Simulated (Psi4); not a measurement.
## Run report: BH3O2, single-point calculation

System: BH3O2.
Method: wB97X-D/def2-SVP, RKS (Psi4 1.11).

The geometry comes from this level: PBE0-D4/def2-TZVP.

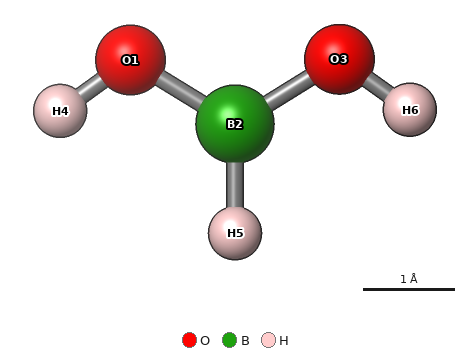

Figure 1. The structure (ball-and-stick view, seen on its broad side; atoms are numbered from 1 in the order of the input). Bond lengths as drawn: B–H 1.20 Å, B–O 1.36 Å and H–O 0.96 Å.

### Input (bh3o2.dat)
```
memory 1.6 GB

molecule m {
  O
  B 1 1.35636
  O 2 1.356391 1 116.76545
  H 1 0.957896 2 112.67634 3 179.9955
  H 2 1.204481 1 121.61971 4 0.00163
  H 3 0.957889 2 112.67528 5 -0.00788
  symmetry c1
}

set basis def2-SVP

energy("wb97x-d")
print_variables()
```

Machine: 1 thread of Intel Xeon @ 2.50GHz (Skylake/Cascade Lake), 96 GiB of memory available, shared host.

Launched with:
```bash
psi4 -n 1 bh3o2.dat bh3o2.out
```

### Output
```
Psi4 1.11 release

   => Loading Basis Set <=

    Name: DEF2-SVP
    Role: ORBITAL
    Keyword: BASIS

   => WB97X-D: Empirical Dispersion <=

    Chai and Head-Gordon Dispersion Correction

        s6 =       1.000000

         ---------------------------------------------------------
                                   SCF
                              RKS Reference
                        1 Threads,   1525 MiB Core
         ---------------------------------------------------------

  ==> Geometry <==

    Molecular point group: c1
    Full point group: C1

    Geometry (in Angstrom), charge = 0, multiplicity = 1:

       Center              X                  Y                   Z               Mass
    ------------   -----------------  -----------------  -----------------  -----------------
         O            0.000003331896     0.404107581884    -1.107595728267    15.994914619570
         B            0.000003331896     0.404107581884     0.248764271733    11.009305360000
         O            0.000003331896    -0.806956350177     0.859600335944    15.994914619570
         H           -0.000066085372     1.287955697872    -1.476888633508     1.007825032230
         H           -0.000106403372     1.429779312819     0.880248212686     1.007825032230
         H            0.000030332461    -0.738633656387     1.815049625601     1.007825032230

  Running in c1 symmetry.

  Rotational constants: A =      2.30304  B =      0.33575  C =      0.29303 [cm^-1]
  Rotational constants: A =  69043.32890  B =  10065.47634  C =   8784.78687 [MHz]
  Nuclear repulsion =   66.705239613082028

  Charge       = 0
  Multiplicity = 1
  Electrons    = 24
  Nalpha       = 12
  Nbeta        = 12

  ==> Algorithm <==

  SCF Algorithm Type is DF.
  DIIS enabled.
  MOM disabled.
  Fractional occupation disabled.
  Guess Type is SAD.
  Energy threshold   = 1.00e-06
  Density threshold  = 1.00e-06
  Integral threshold = 1.00e-12

  ==> Primary Basis <==

  Basis Set: DEF2-SVP
    Blend: DEF2-SVP
    Number of shells: 27
    Number of basis functions: 57
    Number of Cartesian functions: 60
    Spherical Harmonics?: true
    Max angular momentum: 2

  ==> DFT Potential <==

   => LibXC <=

    Version 7.1.2

   => Composite Functional: WB97X-D <=

    wB97X-D Hyb-GGA Exchange-Correlation Functional

    Deriv               =              1
    GGA                 =           TRUE
    Meta                =          FALSE

    Exchange Hybrid     =           TRUE
    MP2 Hybrid          =          FALSE

   => Exchange-Correlation Functionals <=

    1.0000   wB97X-D range-separated functional

   => Exact (HF) Exchange <=

    0.7780            HF,LR [omega = 0.2000]
    0.2220               HF

   => LibXC Density Thresholds  <==

    XC_HYB_GGA_XC_WB97X_D:  1.00E-14

   => Molecular Quadrature <=

    Radial Scheme          =       TREUTLER
    Pruning Scheme         =           NONE
    Nuclear Scheme         =       TREUTLER

    Blocking Scheme        =         OCTREE
    BS radius alpha        =              1
    Pruning alpha          =              1
    Radial Points          =             75
    Spherical Points       =            302
    Total Points           =         130610
    Total Blocks           =           1056
    Max Points             =            256
    Max Functions          =             57
    Weights Tolerance      =       1.00E-15

   => Loading Basis Set <=

    Name: (DEF2-SVP AUX)
    Role: JKFIT
    Keyword: DF_BASIS_SCF

  ==> Integral Setup <==

  DFHelper Memory: AOs need 0.022 GiB; user supplied 0.929 GiB.
  SCF_SUBTYPE=INCORE selected. In-core MEM_DF algorithm will be used.
  Using in-core AOs.

  ==> MemDFJK: Density-Fitted J/K Matrices <==

    J tasked:                   Yes
    K tasked:                   Yes
    wK tasked:                  Yes
    Omega:                2.000E-01
    Memory [MiB]:               951
    Algorithm:                 Core
    Schwarz Cutoff:           1E-12
    Mask sparsity (%):       0.0616
    Fitting Condition:        1E-10

   => Auxiliary Basis Set <=

  Basis Set: (DEF2-SVP AUX)
    Blend: DEF2-UNIVERSAL-JKFIT
    Number of shells: 93
    Number of basis functions: 283
    Number of Cartesian functions: 335
    Spherical Harmonics?: true
    Max angular momentum: 4

  Cached 100.0% of DFT collocation blocks in 0.189 [GiB].

  Minimum eigenvalue in the overlap matrix is 1.6804647899E-02.
  Reciprocal condition number of the overlap matrix is 3.7122167789E-03.
    Using symmetric orthogonalization.

  ==> Pre-Iterations <==

  SCF Guess: Superposition of Atomic Densities via on-the-fly atomic UHF (no occupation information).

   -------------------------
    Irrep   Nso     Nmo
   -------------------------
     A         57      57
   -------------------------
    Total      57      57
   -------------------------

  ==> Iterations <==

                           Total Energy        Delta E     RMS |[F,P]|

   @DF-RKS iter SAD:  -176.25116441915372   -1.76251e+02   0.00000e+00
   @DF-RKS iter   1:  -176.81646212457866   -5.65298e-01   1.26675e-02 ADIIS/DIIS
   @DF-RKS iter   2:  -176.79509714159613    2.13650e-02   1.37969e-02 ADIIS/DIIS
   @DF-RKS iter   3:  -177.01363496394185   -2.18538e-01   5.56999e-04 ADIIS/DIIS
   @DF-RKS iter   4:  -177.01410908468930   -4.74121e-04   1.59971e-04 ADIIS/DIIS
   @DF-RKS iter   5:  -177.01415296492090   -4.38802e-05   2.28890e-05 DIIS
   @DF-RKS iter   6:  -177.01415416751203   -1.20259e-06   2.40977e-06 DIIS
   @DF-RKS iter   7:  -177.01415420378962   -3.62776e-08   4.65447e-07 DIIS
  Energy and wave function converged.

  ==> Post-Iterations <==

   Electrons on quadrature grid:
      Ntotal   =   23.9999828815 ; deviation = -1.712e-05

    Orbital Energies [Eh]
    ---------------------

    Doubly Occupied:

       1A    -19.263981     2A    -19.263945     3A     -6.895042
       4A     -1.122186     5A     -1.095170     6A     -0.677249
       7A     -0.578604     8A     -0.552098     9A     -0.474820
      10A     -0.473852    11A     -0.404591    12A     -0.401169

    Virtual:

      13A      0.121892    14A      0.142757    15A      0.158844
      16A      0.225261    17A      0.295529    18A      0.318475
      19A      0.357420    20A      0.395339    21A      0.570188
      22A      0.596117    23A      0.657279    24A      0.731430
      25A      0.778445    26A      1.020011    27A      1.021677
      28A      1.034589    29A      1.037787    30A      1.153730
      31A      1.212517    32A      1.215626    33A      1.259984
      34A      1.346959    35A      1.361744    36A      1.475265
      37A      1.544112    38A      1.553664    39A      1.571961
      40A      1.590453    41A      1.708861    42A      1.885858
      43A      1.935308    44A      2.216301    45A      2.313643
      46A      2.320263    47A      2.646346    48A      2.850688
      49A      3.023764    50A      3.073919    51A      3.084171
      52A      3.132155    53A      3.338635    54A      3.408078
      55A      3.414657    56A      3.800076    57A      3.923378

    Final Occupation by Irrep:
              A
    DOCC [    12 ]
    NA   [    12 ]
    NB   [    12 ]

  @DF-RKS Final Energy:  -177.01415420378962

   => Energetics <=

    Nuclear Repulsion Energy =             66.7052396130820284
    One-Electron Energy =                -374.4473021457696404
    Two-Electron Energy =                 146.2990922024511065
    DFT Exchange-Correlation Energy =     -15.5703193105573199
    Empirical Dispersion Energy =          -0.0008645629957998
    VV10 Nonlocal Energy =                  0.0000000000000000
    Total Energy =                       -177.0141542037896158

Computation Completed

Properties will be evaluated at   0.000000,   0.000000,   0.000000 [a0]

Properties computed using the SCF density matrix

 Multipole Moments:

 ------------------------------------------------------------------------------------
     Multipole            Electronic (a.u.)      Nuclear  (a.u.)        Total (a.u.)
 ------------------------------------------------------------------------------------

 L = 1.  Multiply by 2.5417464519 to convert [e a0] to [Debye]
 Dipole X            :          0.0001383           -0.0001364            0.0000019
 Dipole Y            :         -0.7044185            1.4680321            0.7636136
 Dipole Z            :         -0.4337930            0.9037944            0.4700015
 Magnitude           :                                                    0.8966644

 ------------------------------------------------------------------------------------

	total time  =          4 seconds =       0.07 minutes

  Variable Map:
  ----------------------------------------------------------------------------
  "CURRENT ENERGY"                       =>    -177.014154203790
  "CURRENT REFERENCE ENERGY"             =>    -177.014154203790
  "DD SOLVATION ENERGY"                  =>       0.000000000000
  "DFT FUNCTIONAL TOTAL ENERGY"          =>    -177.013289640794
  "DFT TOTAL ENERGY"                     =>    -177.014154203790
  "DFT VV10 ENERGY"                      =>       0.000000000000
  "DFT XC ENERGY"                        =>     -15.570319310557
  "DISPERSION CORRECTION ENERGY"         =>      -0.000864562996
  "GRID ELECTRONS ALPHA"                 =>      11.999991440759
  "GRID ELECTRONS BETA"                  =>      11.999991440759
  "GRID ELECTRONS TOTAL"                 =>      23.999982881518
  "NUCLEAR REPULSION ENERGY"             =>      66.705239613082
  "ONE-ELECTRON ENERGY"                  =>    -374.447302145770
  "PCM POLARIZATION ENERGY"              =>       0.000000000000
  "PE ENERGY"                            =>       0.000000000000
  "SCF ITERATION ENERGY"                 =>    -177.014154203790
  "SCF ITERATIONS"                       =>       7.000000000000
  "SCF TOTAL ENERGY"                     =>    -177.014154203790
  "TWO-ELECTRON ENERGY"                  =>     146.299092202451
  "WB97X-D DISPERSION CORRECTION ENERGY" =>      -0.000864562996
  "XC GRID RADIAL POINTS"                =>      75.000000000000
  "XC GRID SPHERICAL POINTS"             =>     302.000000000000
  "XC GRID TOTAL POINTS"                 =>  130610.000000000000

  Array Variable Map:
  ----------------------------------------------------------------------------
  "CURRENT DIPOLE"                       =>       0.000001881169 ... 0.470001491343 1 by 3
  "SCF DIPOLE"                           =>       0.000001881169 ... 0.470001491343 1 by 3
  "SCF TOTAL ENERGIES"                   =>    -176.251164419154 ... -177.014154203790 1 by 8

    Psi4 run time: 0:00:04.29
```

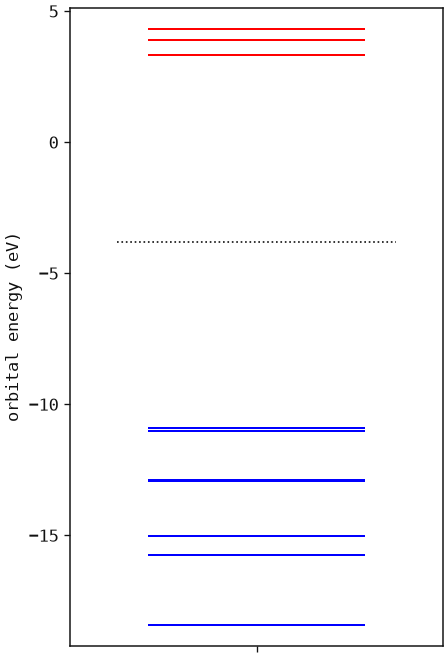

Figure 2. Orbital energies near the frontier; the dotted line parts filled from empty levels, and levels within 0.02 eV of each other stand side by side. Highest filled −10.92 eV, lowest empty 3.32 eV, 14.24 eV apart.

### Results in brief

```tsv
quantity	value
outcome	converged
total energy	−177.014154 hartree
dispersion energy	−0.000865 hartree
basis functions	57
HOMO	−10.92 eV
LUMO	3.32 eV
dipole moment	2.28 D
wall time	6 s
peak memory	0.41 GiB
```
